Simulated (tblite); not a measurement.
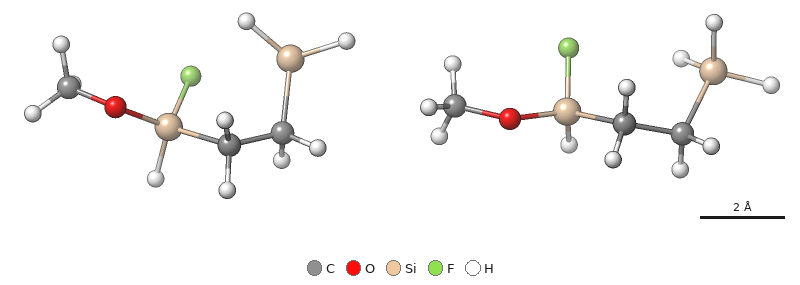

Two geometries of C$_{3}$H$_{11}$FOSi$_{2}$, drawn at one scale. One is the start of a relaxation, the other its converged end. Style: ball-and-stick. Shown at a tilt.

The calculation used tblite, GFN2-xTB geometry optimisation, gas phase. 

Which one is relaxed?

The right one is the relaxed one. After 257 geometry steps the energy has fallen by 19.9 kcal/mol. The atom that moves furthest after the best rigid fit is an H atom (1.76 Å). Largest moves by element: H 1.76 Å, F 0.93 Å, Si 0.65 Å, C 0.55 Å, O 0.42 Å. Near-neighbour distances that change, for instance: F–Si 2.573 → 3.507 Å, Si–Si 3.331 → 3.626 Å, O–Si 1.703 → 1.614 Å, F–Si 1.680 → 1.621 Å. Among the angles between lasting bonds that change: C–O–Si 113.5° → 128.9°, C–Si–H 105.7° → 117.3°, F–Si–H 110.7° → 102.2°. Among other motions, groups turn about C–Si by about 50°, C–Si by about 50°, C–O by about 45°. Cost: 3.2 s on 1 thread of Arm Neoverse N1 (shared host).
